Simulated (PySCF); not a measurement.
**NMR shielding calculation of C₅H₄F₂**

The run: NMR shielding calculation of C₅H₄F₂. Method and program: GIAO PBE0/pcSseg-1 NMR shielding, non-relativistic, gas phase (PySCF 2.14.0).

The geometry comes from this level: GFN2-xTB, NEB image 7 of 0 to 8. It belongs to a series of runs on one base structure; here: NEB image 7 of 0 to 8. Figures and captions count atoms from 1; the log counts them from 0 in places.

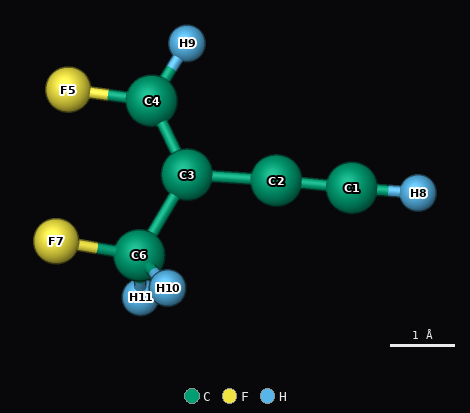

*The structure as given in the input (ball-and-stick view, seen at a tilt; atoms are numbered from 1 in the order of the input).*

Bond lengths as drawn: C–C 1.20 to 1.51 Å, C–F 1.33 to 1.37 Å and C–H 1.05 to 1.10 Å.

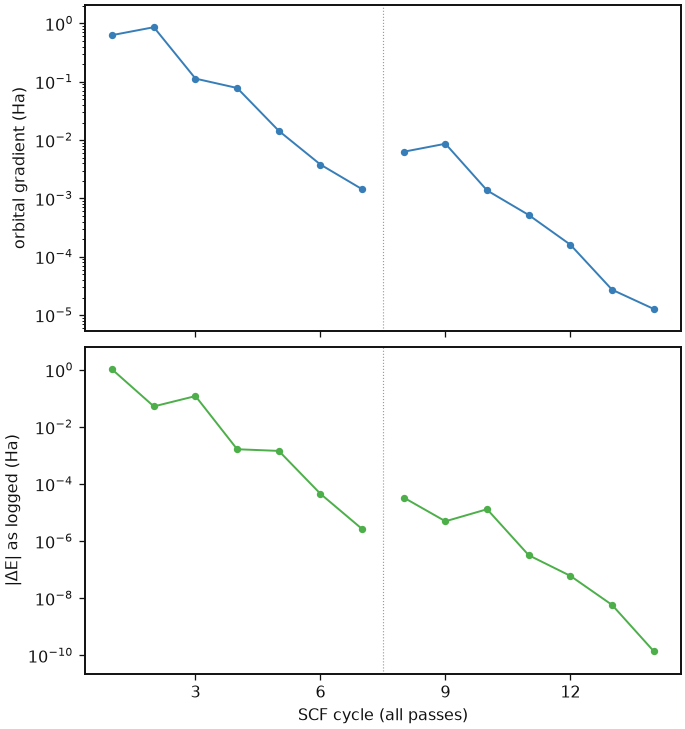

*Convergence of the self-consistent field: orbital gradient and size of the energy change against the SCF cycle. The dotted line marks the change from a coarse to the final integration grid.*

The first 7 cycles use a coarse grid, the final grid takes over at cycle 8, and the field converges after 14 cycles in all.

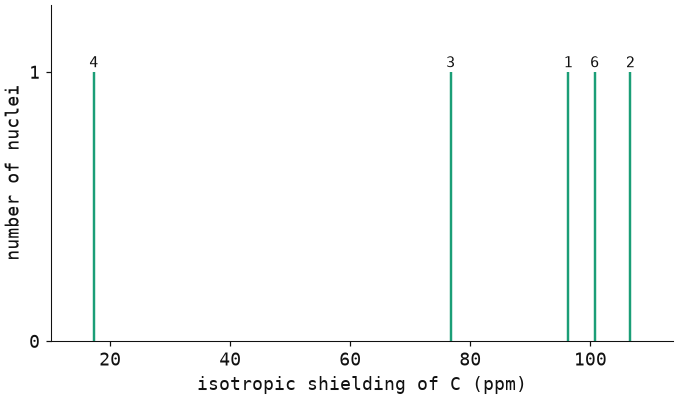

*Isotropic shieldings of the carbon nuclei in this fixed geometry, labelled by atom number; shielding grows to the right, so chemical shift grows to the left.*

The least shielded is C4 (17.3 ppm), the most shielded C2 (106.7 ppm).

The input and output of the run follow.

**Input**
```
{"job": {"kind": "nmr", "xc": "PBE0", "basis": "pcSseg-1", "pop": false}, "charge": 0, "multiplicity": 1}
C      2.347300    -0.718400    -0.454300
C      1.250100    -0.268900    -0.268200
C     -0.061600     0.221100    -0.054300
C     -0.247000     1.523100     0.160000
F     -1.444300     2.075800     0.352500
C     -1.156200    -0.814600    -0.095800
F     -2.305200    -0.387800     0.505500
H      3.314300    -1.088800    -0.624900
H      0.553700     2.248000     0.198400
H     -0.834200    -1.721500     0.428900
H     -1.411400    -1.065400    -1.134000
```

The first line tells a small driver script what to run in PySCF; the rest is the geometry in Å.

Launched with:
```bash
OMP_NUM_THREADS=1 python <driver script> task.json out
```

**Output**
```
coarse grid: 10088 points
cycle   1  E = -391.9239433381  dE =  1.041e+00  |g| = 6.311e-01  |ddm| = 3.220e+00
cycle   2  E = -391.8711053073  dE =  5.284e-02  |g| = 8.622e-01  |ddm| = 1.414e+00
cycle   3  E = -391.9926149304  dE = -1.215e-01  |g| = 1.133e-01  |ddm| = 8.528e-01
cycle   4  E = -391.9942823952  dE = -1.667e-03  |g| = 7.829e-02  |ddm| = 1.363e-01
cycle   5  E = -391.9957407202  dE = -1.458e-03  |g| = 1.442e-02  |ddm| = 5.667e-02
cycle   6  E = -391.9957864346  dE = -4.571e-05  |g| = 3.809e-03  |ddm| = 1.517e-02
cycle   7  E = -391.9957891066  dE = -2.672e-06  |g| = 1.440e-03  |ddm| = 3.671e-03
final grid: 100736 points
cycle   8  E = -392.0514435824  dE = -3.363e-05  |g| = 6.323e-03  |ddm| = 4.157e-02
cycle   9  E = -392.0514386000  dE =  4.982e-06  |g| = 8.665e-03  |ddm| = 1.315e-02
cycle  10  E = -392.0514517867  dE = -1.319e-05  |g| = 1.372e-03  |ddm| = 7.989e-03
cycle  11  E = -392.0514521086  dE = -3.219e-07  |g| = 5.200e-04  |ddm| = 1.365e-03
cycle  12  E = -392.0514521694  dE = -6.079e-08  |g| = 1.609e-04  |ddm| = 4.386e-04
cycle  13  E = -392.0514521752  dE = -5.847e-09  |g| = 2.725e-05  |ddm| = 1.294e-04
cycle  14  E = -392.0514521753  dE = -1.398e-10  |g| = 1.276e-05  |ddm| = 3.460e-05
converged SCF energy = -392.0514521753

GIAO shielding tensors (ppm)
atom      isotropic    diamagn.    paramagn.     s11        s22        s33       span
  0 C       96.297     258.195    -161.898     28.179     46.520    214.192    186.013
  1 C      106.654     253.045    -146.390      5.962     15.291    298.710    292.749
  2 C       76.704     262.332    -185.628    -16.835    102.209    144.739    161.574
  3 C       17.257     244.256    -226.999    -79.528     53.806     77.492    157.020
  4 F      274.655     469.983    -195.328    173.023    211.074    439.868    266.844
  5 C      100.707     237.306    -136.600     69.092     82.505    150.524     81.432
  6 F      427.310     469.306     -41.996    392.808    418.833    470.289     77.482
  7 H       29.075      33.592      -4.517     24.975     25.068     37.181     12.206
  8 H       24.291      28.804      -4.513     21.416     23.870     27.587      6.171
  9 H       26.502      26.918      -0.415     21.824     27.547     30.136      8.313
 10 H       26.172      26.431      -0.259     22.172     26.941     29.402      7.230
```

**Summary**

- outcome: converged
- total energy: −392.051452 hartree
- HOMO: −7.20 eV
- LUMO: −0.91 eV
- dipole moment: 2.47 D
- isotropic shielding, C: 17.3 to 106.7 ppm
- isotropic shielding, F: 274.7 to 427.3 ppm
- isotropic shielding, H: 24.3 to 29.1 ppm
- hardware: 1 CPU thread, shared host
- wall time: 19 s
- peak memory: 0.69 GiB

Hardware used: one thread of AMD EPYC. The machine was shared with other jobs.
